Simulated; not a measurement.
```xyz
11
charge 0, multiplicity 1
B     0.5387    0.2571    0.0153
N     0.5595    1.7124   -0.6327
N    -0.6470   -0.3122   -0.0173
C    -0.9723   -1.6104    0.4866
H    -0.4080    1.8432   -0.9267
Cl    2.1853   -0.1748    0.6096
H     1.1813    1.7813   -1.4348
H     0.8254    2.4381    0.0286
H    -1.7575   -1.5417    1.2493
H    -0.1245   -2.1510    0.9337
H    -1.3808   -2.2419   -0.3117
```

Work out the structure from the coordinates.

The molecule is CH₆BClN₂. This geometry has Cs symmetry. Coordination: 1 B trigonal planar; 1 N tetrahedral; 1 N bent; 1 C tetrahedral.

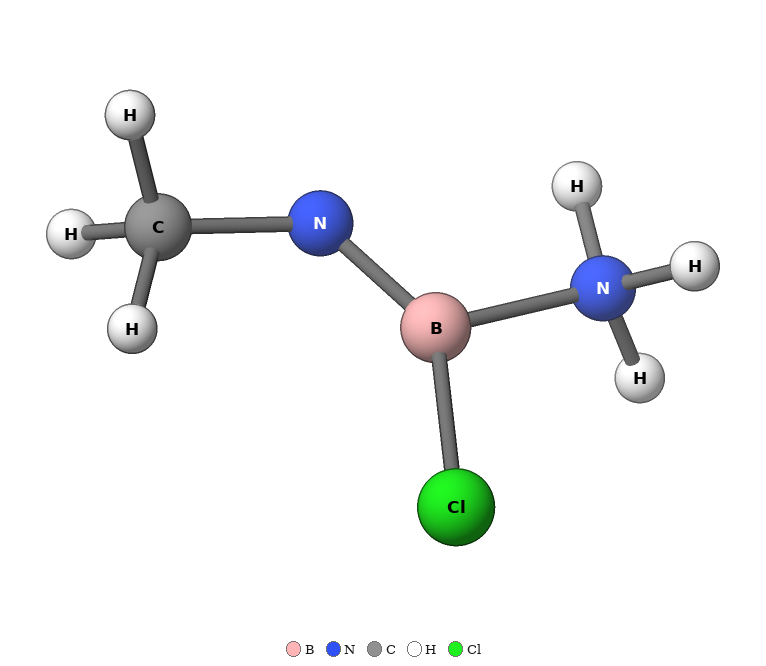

Source: calculation with the program.

The run behind this (11 atoms in its input) needed 3.1 s of wall time on 4 threads of Intel Xeon at 2.5 GHz. The host was shared, and the program was a development build.
